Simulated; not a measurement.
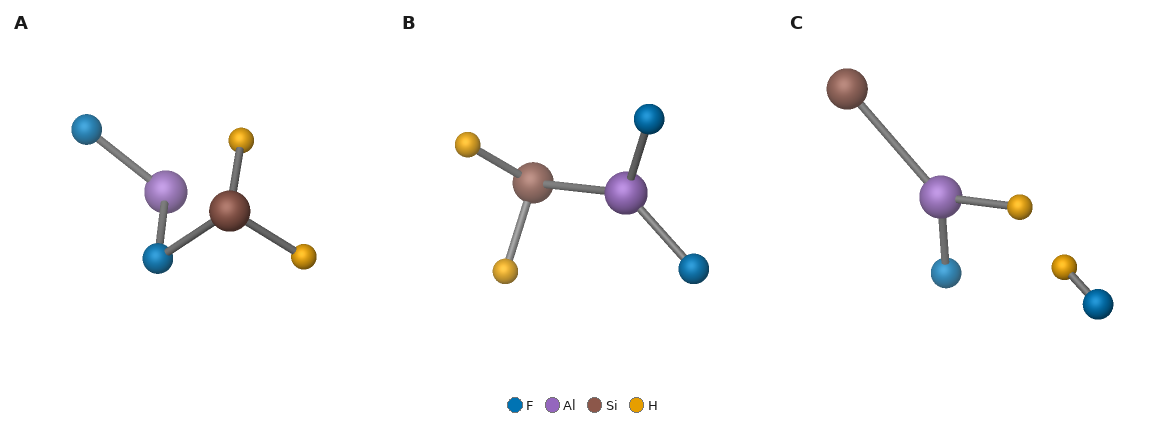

3 stationary structures of one formula. State: charge −1, singlet. Geometries: PBE0-D4/def2-TZVPD. Electronic energies: RHF-CCSD(T) (frozen core)/def2-TZVPPD, without zero-point energy. No frequency run is at hand to confirm each as a minimum.

**Which is lowest in energy, and by how much?**

B is lowest (Cs); A lies 131.1 kJ/mol above it (C1), C lies 359.4 kJ/mol above it (C1).

Time and hardware: 3 timed runs behind this (CCSD(T)/def2-TZVPPD; inputs of 6 atoms) needed 81 to 96 s of wall time each, on 2 threads of Arm Neoverse V1. The hosts were shared with other jobs. The program was a development build.
